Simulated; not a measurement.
**C5H8O2 (acetylacetone (keto form)): MP2/6-31G(d) (spherical functions)**

What is the electronic atomisation energy of C5H8O2 (acetylacetone (keto form)) at MP2/6-31G* (spherical functions)? 

Program for the calculation: unnamed code.

34 further runs of the same task are left out: 34 set aside as unsound or not needed. Runs told in other sessions of the task aren't counted.

## Step 1: The structure to begin with

The species is C5H8O2 (15 atoms), meant as a singlet with charge 0. SMILES: `CC(=O)CC(C)=O`. Geometry: relaxed at PBE0-D4/def2-TZVP. This is one conformer, not always the lowest.

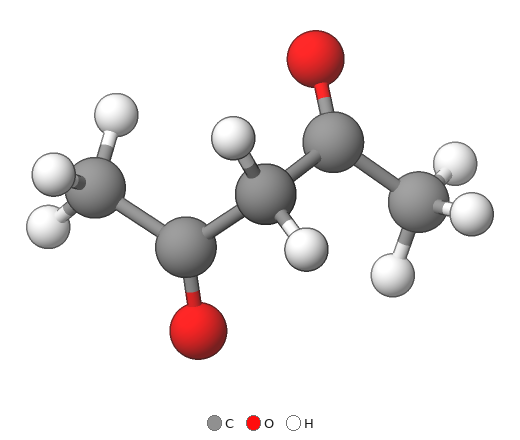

The structure, seen from a chosen angle (carbon grey, oxygen red, hydrogen white).

## Step 2: A single-point energy at MP2/6-31G(d) (spherical functions)

The input, job.yaml:

```yaml
crystal:
  periodic: [false, false, false]
  atoms:
    - symbol: C
      position_ang: [-0.101350, -2.176260, 0.459350]
    - symbol: C
      position_ang: [-0.292840, -1.066230, -0.528460]
    - symbol: O
      position_ang: [-1.249500, -0.984600, -1.256160]
    - symbol: C
      position_ang: [0.782500, 0.012620, -0.531700]
    - symbol: C
      position_ang: [0.360910, 1.067960, 0.482600]
    - symbol: C
      position_ang: [-0.513090, 2.165850, -0.042170]
    - symbol: O
      position_ang: [0.689740, 0.977840, 1.638090]
    - symbol: H
      position_ang: [0.759330, -2.781860, 0.159210]
    - symbol: H
      position_ang: [-0.990850, -2.801430, 0.505780]
    - symbol: H
      position_ang: [0.134290, -1.760140, 1.442950]
    - symbol: H
      position_ang: [0.837130, 0.435500, -1.534790]
    - symbol: H
      position_ang: [1.744330, -0.394160, -0.219670]
    - symbol: H
      position_ang: [-1.331490, 1.739380, -0.629090]
    - symbol: H
      position_ang: [0.068180, 2.795240, -0.723080]
    - symbol: H
      position_ang: [-0.897290, 2.770290, 0.777130]
basis:
  gaussian:
    orbitals: 6-31G_st_-spherical.json
correlation:
  method: mp2
  frozen_orbitals: {C: 1, H: 0, O: 1}
accuracy: high
```

The basis set 6-31G* is read from a file made from the Basis Set Exchange's data (not shown).

On the command line:

```console
$ dft run job.yaml --threads 1 --pin off --max-ram 3480MiB --events-out events.jsonl --progress --plain --runs-dir runs
```

Output:

```text
Warning: RAYON_NUM_THREADS=1 ignored (pool sized by the plan → 1); use --threads N
Functional definition: HF
  name "HF"
  exchange = exact_x
  correlation = 0
2834 factors; integrals over basis functions are off by at most 4.3e-9 eV
mean field evaluation 1: about -9346.9569 eV, gradient 5.2e1 eV
mean field evaluation 2: about -9347.0808 eV, gradient 5.2e1 eV
mean field evaluation 4: about -9353.0921 eV, gradient 5.5e0 eV
mean field evaluation 8: about -9353.2394 eV, gradient 6.8e-1 eV
mean field evaluation 16: about -9353.2432 eV, gradient 1.9e-7 eV
mean field -9353.24315045 eV, -343.7253459233 hartree, gradient 1.9e-8 eV, S^2 0.000000; 0 other end points of the search recorded, 0 dependent functions left out
7 core orbitals not correlated: weight in the atoms' cores, before any rotation towards them, 1.000 or more for the frozen orbitals, at most 0.000 for the correlated occupied ones
reference -9353.24315045 eV, -343.7253459233 hartree; 20, 20 occupied and 87, 87 virtual orbitals, 2834 factors
second order -26.64989344 eV of doubles, -0.00000000 eV of singles
Total energy: -9379.89304390 eV, -344.7047114433 hartree
```

Wall time 9 s (1 thread of Arm Neoverse V1, shared host); peak memory 0.42 GiB.

## Step 3: The C atom, same level

The input, molecule.yaml:

```yaml
basis:
  gaussian:
    orbitals: 6-31G_st_-spherical.json
crystal:
  periodic: [false, false, false]
  atoms:
    - {symbol: C, position_ang: [0.000000, 0.000000, 0.000000]}
accuracy: high
magnetization:
  spin_polarized: true
  initial_magnetization: 2
correlation:
  method: mp2
  frozen_orbitals: {C: 1}
```

The basis set 6-31G* is read from a file made from the Basis Set Exchange's data (not shown).

Run the same way, it converges to -37.73144 Eh (log not shown).

## Step 4: The H atom: the energy at UHF/6-31G(d) (spherical functions)

The input, input.yaml:

```yaml
crystal:
  periodic: [false, false, false]
  atoms:
    - {symbol: H, position_ang: [0.000000, 0.000000, 0.000000]}
basis:
  gaussian: {orbitals: "6-31G*"}
magnetization: {spin_polarized: true, initial_magnetization: 1}
accuracy: high
hamiltonian: {xc: hf}
```

Run the same way, it converges to -0.49823 Eh (log not shown).

## Step 5: The O atom at the same level

The input, input.yaml:

```yaml
crystal:
  periodic: [false, false, false]
  atoms:
    - {symbol: O, position_ang: [0.000000, 0.000000, 0.000000]}
basis:
  gaussian: {orbitals: 6-31G_st_-spherical.json}
magnetization: {spin_polarized: true, initial_magnetization: 2}
correlation: {method: mp2, frozen_orbitals: {O: 1}}
accuracy: high
```

The basis set 6-31G* is read from a file made from the Basis Set Exchange's data (not shown).

Run the same way, it converges to -74.87816 Eh (log not shown).

## Step 6: What came out

At MP2/6-31G* (spherical functions), 7 core orbitals frozen:

```
                                             quantity          value
                               molecule: total energy  -344.70471 Eh
molecule: correlation energy (7 core orbitals frozen)     -979.4 mEh
                                 C atom: total energy   -37.73144 Eh
   C atom: correlation energy (1 core orbital frozen)      -50.9 mEh
            C atom: ⟨S²⟩ of the reference determinant          2.005
                                 H atom: total energy    -0.49823 Eh
                                         H atom: ⟨S²⟩          0.750
                                 O atom: total energy   -74.87816 Eh
   O atom: correlation energy (1 core orbital frozen)      -95.0 mEh
            O atom: ⟨S²⟩ of the reference determinant          2.006
                        electronic atomisation energy      62.731 eV
```

Taking the molecule apart into free atoms costs 62.73 eV (1447 kcal/mol), before zero-point energy and without spin-orbit coupling.
